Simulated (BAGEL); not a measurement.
# RI-MP2/def2-TZVP (density fitting with qzvpp-jkfit) run of BSiH5 (SMILES B[SiH3])

Aim: the energy change on altering one bond length of BSiH5 at RI-MP2/def2-TZVP (density fitting with qzvpp-jkfit), from 2 runs. 

Program for the calculation: BAGEL 1.2.2.

20 further runs of the same task are left out: 20 set aside as unsound or not needed.

## 1. The system as given

BSiH5 has 7 atoms, charge 0, and is taken as a singlet. SMILES: `B[SiH3]`. Geometry: relaxed at PBE0-D4/def2-TZVP.

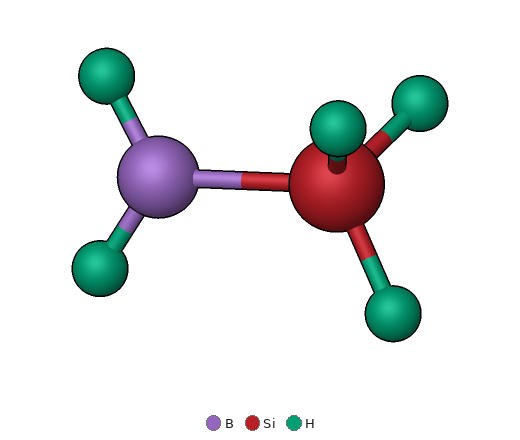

The structure, seen from a chosen angle (boron purple, silicon red, hydrogen teal).

## 2. A single-point energy at RI-MP2/def2-TZVP (density fitting with qzvpp-jkfit)

Input file input.json:

```json
{ "bagel" : [

{
  "title" : "molecule",
  "basis" : "def2-tzvp.json",
  "df_basis" : "qzvpp-jkfit",
  "angstrom" : "true",
  "geometry" : [
    { "atom" : "B", "xyz" : [      -0.043200,      -1.189000,       0.204300 ] },
    { "atom" : "Si", "xyz" : [       0.089100,       0.785300,      -0.148500 ] },
    { "atom" : "H", "xyz" : [      -1.126000,      -1.690600,       0.290100 ] },
    { "atom" : "H", "xyz" : [       0.906400,      -1.902500,       0.335400 ] },
    { "atom" : "H", "xyz" : [      -0.616000,       1.093400,      -1.427200 ] },
    { "atom" : "H", "xyz" : [      -0.623600,       1.516700,       0.939600 ] },
    { "atom" : "H", "xyz" : [       1.474500,       1.318800,      -0.239500 ] }
  ]
},

{ "title" : "hf", "charge" : 0 },

{ "title" : "mp2", "charge" : 0, "ncore" : 6 }

]}
```

The basis set def2-TZVP is read from a file made from the Basis Set Exchange's data (not shown).

The run is started by

```bash
$ BAGEL_NUM_THREADS=1 BAGEL input.json > input.out
```

The log of the run:

```text
* using 1 threads per process

  ===============================================================
  ===============================================================

  *** Geometry ***

  { "atom" : "B", "xyz" : [     -0.081636,     -2.246884,      0.386071 ] },
  { "atom" : "Si", "xyz" : [      0.168375,      1.484002,     -0.280624 ] },
  { "atom" : "H", "xyz" : [     -2.127832,     -3.194771,      0.548210 ] },
  { "atom" : "H", "xyz" : [      1.712848,     -3.595204,      0.633814 ] },
  { "atom" : "H", "xyz" : [     -1.164071,      2.066227,     -2.697017 ] },
  { "atom" : "H", "xyz" : [     -1.178433,      2.866148,      1.775587 ] },
  { "atom" : "H", "xyz" : [      2.786401,      2.492171,     -0.452589 ] },

  Number of auxiliary basis functions:      293

  Since a DF basis is specified, we compute 2- and 3-index integrals:
    o Being stored without compression. Storage requirement is 0.023 GB

  Number of basis functions:       98
  Number of electrons      :       24

    * METHOD: MOLECULE                             0.15

  *** RHF ***

  === Nuclear Repulsion ===
    47.5644489367

      * DIIS with orbital gradients will be used.

  === RHF iteration (def2-tzvp.json) ===
      0       -316.45008569          0.00981190           0.05
      1       -316.49550977          0.00303752           0.05
      2       -316.50051796          0.00048198           0.05
      3       -316.50066491          0.00015088           0.05
      4       -316.50068117          0.00002195           0.05
      5       -316.50068156          0.00000454           0.05
      6       -316.50068157          0.00000125           0.05
      7       -316.50068157          0.00000026           0.05
      8       -316.50068157          0.00000005           0.05
      9       -316.50068157          0.00000001           0.06
     10       -316.50068157          0.00000000           0.05
    * SCF iteration converged.

    * Permanent dipole moment:
           (   -0.029068,     0.189501,    -0.034073) a.u.

    * METHOD: HF                                   0.71

  *** RHF ***

  === Nuclear Repulsion ===
    47.5644489367

      * DIIS with orbital gradients will be used.

  === RHF iteration (def2-tzvp.json) ===
      0       -316.50068157          0.00000000           0.05
    * SCF iteration converged.

    * Permanent dipole moment:
           (   -0.029068,     0.189501,    -0.034073) a.u.

  === DF-MP2 calculation ===

    * freezing 6 orbitals
    * 3-index integral transformation done
    * assembly done

      MP2 correlation energy:   -0.2177180638      0.03

      MP2 total energy:       -316.7183996358

    * METHOD: MP2                                  0.14

  ===============================================================
```

Wall time 1.3 s (1 thread of Intel Xeon Platinum 8488C (Sapphire Rapids), shared host).

## 3. The distorted shape at the same level

Input file job.json:

```json
{ "bagel": [

{
  "title": "molecule",
  "basis": "def2-tzvp.json",
  "df_basis": "qzvpp-jkfit",
  "angstrom": true,
  "geometry": [
    { "atom": "B", "xyz": [      -0.251045,      -1.269038,       0.217952 ] },
    { "atom": "Si", "xyz": [      -0.118745,       0.705262,      -0.134848 ] },
    { "atom": "H", "xyz": [      -1.333845,      -1.770638,       0.303752 ] },
    { "atom": "H", "xyz": [       0.698555,      -1.982538,       0.349052 ] },
    { "atom": "H", "xyz": [      -0.823845,       1.013362,      -1.413548 ] },
    { "atom": "H", "xyz": [      -0.831445,       1.436662,       0.953252 ] },
    { "atom": "H", "xyz": [       1.474500,       1.318800,      -0.239500 ] }
  ]
},

{
  "title": "hf"
},

{
  "title": "mp2",
  "ncore": 6
}

]}
```

The basis set def2-TZVP is read from a file made from the Basis Set Exchange's data (not shown).

The run is started by

```bash
$ BAGEL_NUM_THREADS=1 BAGEL job.json > job.out
```

The log of the run:

```text
* using 1 threads per process

  ===============================================================
  ===============================================================

  *** Geometry ***

  { "atom" : "B", "xyz" : [     -0.474406,     -2.398134,      0.411870 ] },
  { "atom" : "Si", "xyz" : [     -0.224396,      1.332752,     -0.254826 ] },
  { "atom" : "H", "xyz" : [     -2.520602,     -3.346021,      0.574008 ] },
  { "atom" : "H", "xyz" : [      1.320078,     -3.746454,      0.659613 ] },
  { "atom" : "H", "xyz" : [     -1.556841,      1.914977,     -2.671219 ] },
  { "atom" : "H", "xyz" : [     -1.571203,      2.714898,      1.801385 ] },
  { "atom" : "H", "xyz" : [      2.786401,      2.492171,     -0.452589 ] },

  Number of auxiliary basis functions:      293

  Since a DF basis is specified, we compute 2- and 3-index integrals:
    o Being stored without compression. Storage requirement is 0.023 GB

  Number of basis functions:       98
  Number of electrons      :       24

    * METHOD: MOLECULE                             0.11

  *** RHF ***

  === Nuclear Repulsion ===
    46.8209918261

      * DIIS with orbital gradients will be used.

  === RHF iteration (def2-tzvp.json) ===
      0       -316.43716863          0.00957559           0.03
      1       -316.48180084          0.00296632           0.03
      2       -316.48671849          0.00043632           0.04
      3       -316.48683999          0.00013972           0.04
      4       -316.48685382          0.00002072           0.04
      5       -316.48685416          0.00000415           0.03
      6       -316.48685417          0.00000119           0.03
      7       -316.48685417          0.00000026           0.03
      8       -316.48685417          0.00000005           0.03
      9       -316.48685417          0.00000001           0.03
     10       -316.48685417          0.00000000           0.04
    * SCF iteration converged.

    * Permanent dipole moment:
           (    0.124860,     0.263337,    -0.046783) a.u.

    * METHOD: HF                                   0.52

  *** RHF ***

  === Nuclear Repulsion ===
    46.8209918261

      * DIIS with orbital gradients will be used.

  === RHF iteration (def2-tzvp.json) ===
      0       -316.48685417          0.00000000           0.03
    * SCF iteration converged.

    * Permanent dipole moment:
           (    0.124860,     0.263337,    -0.046783) a.u.

  === DF-MP2 calculation ===

    * freezing 6 orbitals
    * 3-index integral transformation done
    * assembly done

      MP2 correlation energy:   -0.2180572362      0.02

      MP2 total energy:       -316.7049114081

    * METHOD: MP2                                  0.09

  ===============================================================
```

Run time: 0.99 s. Hardware: 1 thread of Intel Xeon Platinum 8488C (Sapphire Rapids), shared host.

## 4. Results

At RI-MP2/def2-TZVP (density fitting with qzvpp-jkfit), 6 core orbitals frozen:

| quantity | value |
| --- | --- |
| first shape: total energy | -316.71840 Eh |
| first shape: correlation energy (6 core orbitals frozen) | -217.7 mEh |
| distorted shape: total energy | -316.70491 Eh |
| distorted shape: correlation energy (6 core orbitals frozen) | -218.1 mEh |
| energy change with the Si2–H7 bond stretched from 1.487 to 1.711 Å | 0.367 eV |

What this shows: With the Si2–H7 bond stretched from 1.487 to 1.711 Å the energy rises by 0.37 eV (35.4 kJ/mol). The first shape isn't relaxed at this level, so the change isn't measured from a minimum.
